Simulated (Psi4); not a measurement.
Single-point calculation, with input and output: N2

System: N2, SMILES N#N.
Method: CASSCF/6-31++G**, RHF, DKH3 (Psi4 1.11).

The geometry comes from this level: PBE0-D4/def2-TZVP.

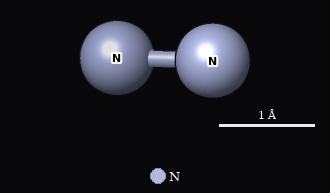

*The structure (ball-and-stick view, seen at a tilt).*

Bond lengths as drawn: N–N 1.09 Å.

## Key numbers

```json
{"quantity": "outcome", "value": "converged"}
{"quantity": "total energy", "value": "−109.142659 hartree"}
{"quantity": "SCF energy", "value": "−109.001400 hartree"}
{"quantity": "CASSCF energy", "value": "−109.142659 hartree"}
{"quantity": "correlation energy", "value": "−0.141258 hartree"}
{"quantity": "basis functions", "value": "38"}
{"quantity": "hardware", "value": "1 thread of INTEL XEON PLATINUM @ 2.10GHz (Emerald Rapids), 24 GiB of memory available, shared host"}
{"quantity": "wall time", "value": "6.9 s"}
{"quantity": "peak memory", "value": "0.24 GiB"}
```

## Notes

The record of the run, not the program, notes: active space taken by orbital order; may be a local solution.

## The input (job.json)
```
{
  "schema_name": "qcschema_input",
  "schema_version": 1,
  "molecule": {
    "schema_name": "qcschema_molecule",
    "schema_version": 2,
    "symbols": ["N", "N"],
    "geometry": [0.87966751, -0.28402584, 0.45315632, -0.87966751, 0.28402584, -0.45315632],
    "molecular_charge": 0,
    "molecular_multiplicity": 1,
    "fix_symmetry": "c1"
  },
  "driver": "energy",
  "model": {
    "method": "casscf",
    "basis": "6-31++G**"
  },
  "keywords": {
    "scf_type": "pk",
    "restricted_docc": [3],
    "mcscf_type": "conv",
    "mcscf_algorithm": "ts",
    "mcscf_maxiter": 40,
    "active": [7],
    "nat_orbs": true,
    "relativistic": "dkh",
    "dkh_order": 3
  }
}
```

Command:
```bash
psi4 --qcschema job.json -n 1 --memory 1600MB
```

## Output
```
Psi4 1.11 release

Relativistic analytic gradients are not implemented yet, re-routing to finite differences.

   => Loading Basis Set <=

    Name: 6-31++G**
    Role: ORBITAL
    Keyword: BASIS

         ---------------------------------------------------------
                                   SCF
                              RHF Reference
                        1 Threads,   1525 MiB Core
         ---------------------------------------------------------

  ==> Geometry <==

    Molecular point group: c1
    Full point group: D_inf_h

    Geometry (in Bohr), charge = 0, multiplicity = 1:

       Center              X                  Y                   Z               Mass
    ------------   -----------------  -----------------  -----------------  -----------------
         N            1.029483490054    -0.000000000000     0.000000000000    14.003074004430
         N           -1.029483490054     0.000000000000    -0.000000000000    14.003074004430

  Running in c1 symmetry.

  Rotational constants: A = ************  B =      2.02816  C =      2.02816 [cm^-1]
  Rotational constants: A = ************  B =  60802.68835  C =  60802.68835 [MHz]
  Nuclear repulsion =   23.798341825492368

  Charge       = 0
  Multiplicity = 1
  Electrons    = 14
  Nalpha       = 7
  Nbeta        = 7

  ==> Algorithm <==

  SCF Algorithm Type is PK.
  DIIS enabled.
  MOM disabled.
  Fractional occupation disabled.
  Guess Type is SAD.
  Energy threshold   = 1.00e-08
  Density threshold  = 1.00e-08
  Integral threshold = 1.00e-12

  ==> Primary Basis <==

  Basis Set: 6-31++G**
    Blend: 6-31++G**
    Number of shells: 16
    Number of basis functions: 38
    Number of Cartesian functions: 38
    Spherical Harmonics?: false
    Max angular momentum: 2

   => Loading Basis Set <=

    Name: (6-31++G** AUX)
    Role: DECON
    Keyword: BASIS_RELATIVISTIC

  ==> Integral Setup <==

  Using in-core PK algorithm.
   Calculation information:
      Number of atoms:                   2
      Number of AO shells:              16
      Number of primitives:             34
      Number of atomic orbitals:        38
      Number of basis functions:        38

      Integral cutoff                 1.00e-12
      Number of threads:                 1

  Performing in-core PK
  Using 549822 doubles for integral storage.
  We computed 9316 shell quartets total.
  Whereas there are 9316 unique shell quartets.

  ==> DiskJK: Disk-Based J/K Matrices <==

    J tasked:                  Yes
    K tasked:                  Yes
    wK tasked:                  No
    Memory [MiB]:             1144
    Schwarz Cutoff:          1E-12

    Computing 3-order Douglas-Kroll-Hess integrals.
    Adding Douglas-Kroll-Hess corrections to the potential integrals.
  Minimum eigenvalue in the overlap matrix is 2.0185759719E-04.
  Reciprocal condition number of the overlap matrix is 3.1556105411E-05.
    Using symmetric orthogonalization.

  ==> Pre-Iterations <==

  SCF Guess: Superposition of Atomic Densities via on-the-fly atomic UHF (no occupation information).

   -------------------------
    Irrep   Nso     Nmo
   -------------------------
     A         38      38
   -------------------------
    Total      38      38
   -------------------------

  ==> Iterations <==

                        Total Energy        Delta E     RMS |[F,P]|

   @RHF iter SAD:  -108.09843021727623   -1.08098e+02   0.00000e+00
   @RHF iter   1:  -108.99562141739132   -8.97191e-01   2.59203e-03 ADIIS/DIIS
   @RHF iter   2:  -109.00117785219433   -5.55643e-03   4.65338e-04 ADIIS/DIIS
   @RHF iter   3:  -109.00138871233416   -2.10860e-04   9.07610e-05 DIIS
   @RHF iter   4:  -109.00139992812285   -1.12158e-05   1.73276e-05 DIIS
   @RHF iter   5:  -109.00140030545352   -3.77331e-07   3.84456e-06 DIIS
   @RHF iter   6:  -109.00140032661631   -2.11628e-08   4.44223e-07 DIIS
   @RHF iter   7:  -109.00140032694702   -3.30715e-10   4.33582e-08 DIIS
   @RHF iter   8:  -109.00140032695016   -3.14060e-12   4.17126e-09 DIIS
  Energy and wave function converged.

  ==> Post-Iterations <==

    Orbital Energies [Eh]
    ---------------------

    Doubly Occupied:

       1A    -15.711030     2A    -15.707485     3A     -1.487203
       4A     -0.779268     5A     -0.635462     6A     -0.620201
       7A     -0.620201

    Virtual:

       8A      0.131065     9A      0.131065    10A      0.142854
      11A      0.146172    12A      0.168135    13A      0.168135
      14A      0.220722    15A      0.277496    16A      0.277496
      17A      0.334044    18A      0.712746    19A      0.941049
      20A      1.036170    21A      1.036170    22A      1.155847
      23A      1.155847    24A      1.178630    25A      1.236338
      26A      1.639900    27A      1.710070    28A      1.710070
      29A      1.856490    30A      1.856490    31A      2.259215
      32A      2.259215    33A      2.863978    34A      2.974733
      35A      2.974733    36A      3.303478    37A      3.972234
      38A      4.297171

    Final Occupation by Irrep:
              A
    DOCC [     7 ]
    NA   [     7 ]
    NB   [     7 ]

  @RHF Final Energy:  -109.00140032695016

   => Energetics <=

    Nuclear Repulsion Energy =             23.7983418254923684
    One-Electron Energy =                -194.4777823663583263
    Two-Electron Energy =                  61.6780402139157999
    Total Energy =                       -109.0014003269501472

Computation Completed

Properties will be evaluated at   0.000000,   0.000000,   0.000000 [a0]

Properties computed using the SCF density matrix

 Multipole Moments:

 ------------------------------------------------------------------------------------
     Multipole            Electronic (a.u.)      Nuclear  (a.u.)        Total (a.u.)
 ------------------------------------------------------------------------------------

 L = 1.  Multiply by 2.5417464519 to convert [e a0] to [Debye]
 Dipole X            :         -0.0000000            0.0000000           -0.0000000
 Dipole Y            :          0.0000000            0.0000000            0.0000000
 Dipole Z            :         -0.0000000            0.0000000           -0.0000000
 Magnitude           :                                                    0.0000000

 ------------------------------------------------------------------------------------

	total time  =          0 seconds =       0.00 minutes
 MINTS: Wrapper to libmints.

   Calculation information:
      Number of threads:                 1
      Number of atoms:                   2
      Number of AO shells:              16
      Number of SO shells:              16
      Number of primitives:             34
      Number of atomic orbitals:        38
      Number of basis functions:        38

      Number of irreps:                  1
      Integral cutoff                 1.00e-12
      Number of functions per irrep: [  38 ]

 OEINTS: Overlap, kinetic, potential, dipole, and quadrupole integrals
         stored in file 35.

      Computing two-electron integrals...done
      Computed 72579 non-zero two-electron integrals.
        Stored in file 33.

   => Loading Basis Set <=

    Name: (6-31++G** AUX)
    Role: DECON
    Keyword: BASIS_RELATIVISTIC

 MINTS: Wrapper to libmints.

   Calculation information:
      Number of threads:                 1
      Number of atoms:                   2
      Number of AO shells:              16
      Number of SO shells:              16
      Number of primitives:             34
      Number of atomic orbitals:        38
      Number of basis functions:        38

      Number of irreps:                  1
      Integral cutoff                 1.00e-12
      Number of functions per irrep: [  38 ]

 OEINTS: Overlap, kinetic, potential, dipole, and quadrupole integrals
         stored in file 35.

      Computing two-electron integrals...done
      Computed 72579 non-zero two-electron integrals.
        Stored in file 33.

         ---------------------------------------------------------
                Multi-Configurational Self-Consistent Field
                            (a 'D E T C I' module)

         ---------------------------------------------------------

   ==> Parameters <==

    EX LEVEL       =        8      H0 BLOCKSIZE  =     1000
    VAL EX LEVEL   =        0      H0 GUESS SIZE =     1000
    H0COUPLINGSIZE =        0      H0 COUPLING   =       NO
    MAXITER        =       12      NUM PRINT     =       20
    NUM ROOTS      =        1      ICORE         =        1
    PRINT LVL      =        1      FCI           =      YES
    R CONV         = 1.00e-07      MIXED         =      YES
    E CONV         = 1.00e-06      MIXED4        =      YES
    R4S            =       NO      REPL OTF      =       NO
    DIAG METHOD    =      SEM      FOLLOW ROOT   =        0
    PRECONDITIONER = DAVIDSON      UPDATE        = DAVIDSON
    S              =   0.0000      Ms0           =      YES
    GUESS VECTOR   =  H0BLOCK      OPENTYPE      =     NONE
    COLLAPSE SIZE  =        1      HD AVG        = EVANGELISTI
    MAX NUM VECS   =       13      REF SYM       =     AUTO
    IOPEN        =       NO

    EX ALLOW       =  1  1  1  1  1  1  1  1
    STATE AVERAGE  =  0(1.00)

   ==> CI Orbital and Space information <==

   ------------------------------------
               Space    Total     A
   ------------------------------------
                 Nso       38    38
                 Nmo       38    38
               Ndocc        7     7
               Nsocc        0     0
   ------------------------------------
               MCSCF Spaces
   ------------------------------------
         Frozen DOCC        0     0
     Restricted DOCC        3     3
              Active        7     7
     Restricted UOCC       28    28
         Frozen UOCC        0     0
   ------------------------------------

   ==> Setting up CI strings <==

    There are 35 alpha and 35 beta strings
    The CI space requires 1225 (1.22E+03) determinants and 1 blocks

   ==> Setting up MCSCF integrals <==

  Using in-core PK algorithm.
   Calculation information:
      Number of atoms:                   2
      Number of AO shells:              16
      Number of primitives:             34
      Number of atomic orbitals:        38
      Number of basis functions:        38

      Integral cutoff                 1.00e-12
      Number of threads:                 1

  Performing in-core PK
  Using 549822 doubles for integral storage.
  We computed 9316 shell quartets total.
  Whereas there are 9316 unique shell quartets.

  ==> DiskJK: Disk-Based J/K Matrices <==

    J tasked:                  Yes
    K tasked:                  Yes
    wK tasked:                  No
    Memory [MiB]:             1220
    Schwarz Cutoff:          1E-12

   ==> Starting MCSCF iterations <==

        Iter         Total Energy       Delta E   Orb RMS    CI RMS  NCI NORB
   @MCSCF  1:   -109.026965222051   -2.5565e-02  4.70e-03  2.33e-07    7    1  Initial CI
      Warning! Maxstep = 3.45, scaling to 0.50
   @MCSCF  2:   -109.047505958296   -2.0541e-02  6.63e-03  1.67e-06    8    1  TS
      Warning! Maxstep = 0.63, scaling to 0.50
   @MCSCF  3:   -109.120119004836   -7.2613e-02  6.63e-03  2.79e-06   10    1  TS
   @MCSCF  4:   -109.132482176350   -1.2363e-02  2.53e-03  2.43e-06    9    1  TS, DIIS
   @MCSCF  5:   -109.137384045145   -4.9019e-03  1.75e-03  1.36e-06    9    1  TS, DIIS
   @MCSCF  6:   -109.140828453281   -3.4444e-03  1.24e-03  1.40e-06    9    1  TS, DIIS
   @MCSCF  7:   -109.142037659583   -1.2092e-03  7.74e-04  8.95e-07    9    1  TS, DIIS
   @MCSCF  8:   -109.142656347620   -6.1869e-04  2.38e-04  3.67e-07   10    1  TS, DIIS
   @MCSCF  9:   -109.142657095685   -7.4806e-07  9.81e-05  1.71e-07    8    1  TS, DIIS
   @MCSCF 10:   -109.142658137627   -1.0419e-06  6.21e-05  9.25e-08    8    1  TS, DIIS
   @MCSCF 11:   -109.142658631185   -4.9356e-07  3.32e-05  2.07e-08    9    1  TS, DIIS
   @MCSCF 12:   -109.142658766631   -1.3545e-07  7.59e-06  2.61e-08    9    1  TS, DIIS
   @MCSCF 13:   -109.142658793922   -2.7292e-08  1.03e-06  2.20e-09   10    1  TS, DIIS

          @MCSCF has converged!

   @MCSCF Final Energy: -109.142658793922294

   Computing CI Natural Orbitals

   ==> Starting CI iterations <==

    H0 Block Eigenvalue = -109.14231576

    Simultaneous Expansion Method (Block Davidson Method)
    Using 1 initial trial vectors

     Iter   Root       Total Energy       Delta E      C RMS

   @CI  0:     0   -109.142315759020   -2.1617E+01   4.0697E-02
   @CI  1:     0   -109.142648255686   -3.3250E-04   6.0313E-03
   @CI  2:     0   -109.142657741661   -9.4860E-06   1.6667E-03
   @CI  3:     0   -109.142658571232   -8.2957E-07   8.5010E-04
   @CI  4:     0   -109.142658768079   -1.9685E-07   2.8516E-04
   @CI  5:     0   -109.142658791851   -2.3771E-08   6.6985E-05 c

   ==> Energetics <==

    SCF energy =         -109.001400326950147
    Total MCSCF energy = -109.142658793922294

   ==> MCSCF root 0 information <==

    MCSCF Root 0 energy =  -109.142658791850550

   Active Space Natural occupation numbers:

         A   1.990239         A   1.982933         A   1.943141
         A   1.943141         A   0.061536         A   0.061536
         A   0.017472

   The 20 most important determinants:

    *   1   -0.965515  (    0,    0)  4AX 5AX 6AX 7AX
    *   2    0.118829  (    1,    1)  4AX 5AX 6AX 8AX
    *   3    0.118829  (    6,    6)  4AX 5AX 7AX 9AX
    *   4   -0.076277  (    1,    6)  4AX 5AX 6AA 7AB 8AA 9AB
    *   5   -0.076277  (    6,    1)  4AX 5AX 6AB 7AA 8AB 9AA
    *   6   -0.049253  (    0,    9)  4AX 5AX 6AA 7AA 8AB 9AB
    *   7   -0.049253  (    9,    0)  4AX 5AX 6AB 7AB 8AA 9AA
    *   8    0.048232  (    4,    4)  5AX 6AX 7AX 8AX
    *   9    0.048232  (    8,    8)  5AX 6AX 7AX 9AX
    *  10    0.045296  (   17,   17)  4AX 6AX 7AX 10AX
    *  11    0.041964  (    1,   17)  4AX 5AA 6AX 7AB 8AA 10AB
    *  12    0.041964  (   17,    1)  4AX 5AB 6AX 7AA 8AB 10AA
    *  13   -0.041964  (    6,   17)  4AX 5AA 6AB 7AX 9AA 10AB
    *  14   -0.041964  (   17,    6)  4AX 5AB 6AA 7AX 9AB 10AA
    *  15   -0.031301  (    9,    9)  4AX 5AX 8AX 9AX
    *  16   -0.027652  (    0,   28)  4AX 5AA 6AA 7AX 9AB 10AB
    *  17   -0.027652  (   28,    0)  4AX 5AB 6AB 7AX 9AA 10AA
    *  18    0.027652  (    0,   20)  4AX 5AA 6AX 7AA 8AB 10AB
    *  19    0.027652  (   20,    0)  4AX 5AB 6AX 7AB 8AA 10AA
    *  20   -0.027024  (    2,    5)  4AX 5AX 6AB 7AA 8AA 9AB

Properties will be evaluated at   0.000000,   0.000000,   0.000000 [a0]

Properties computed using the CASSCF density matrix

 Multipole Moments:

 ------------------------------------------------------------------------------------
     Multipole            Electronic (a.u.)      Nuclear  (a.u.)        Total (a.u.)
 ------------------------------------------------------------------------------------

 L = 1.  Multiply by 2.5417464519 to convert [e a0] to [Debye]
 Dipole X            :          0.0000000            0.0000000            0.0000000
 Dipole Y            :          0.0000000            0.0000000            0.0000000
 Dipole Z            :          0.0000000            0.0000000            0.0000000
 Magnitude           :                                                    0.0000000

 ------------------------------------------------------------------------------------

    Psi4 run time: 0:00:06.01
```

## File result.json
```
{
 "driver": "energy",
 "model": {
  "method": "casscf",
  "basis": "6-31++G**"
 },
 "success": true,
 "return_result": -109.14265879185055,
 "properties": {
  "calcinfo_nbasis": 38,
  "calcinfo_nmo": 38,
  "calcinfo_nalpha": 7,
  "calcinfo_nbeta": 7,
  "calcinfo_natom": 2,
  "nuclear_repulsion_energy": 23.79834182549237,
  "return_energy": -109.14265879185055,
  "scf_one_electron_energy": -194.47778236635833,
  "scf_two_electron_energy": 61.6780402139158,
  "scf_dipole_moment": [-1.0746958878371515e-13, 1.7313919598068785e-15, -1.3036042284999788e-15],
  "scf_total_energy": -109.00140032695016,
  "scf_iterations": 8
 }
}
```
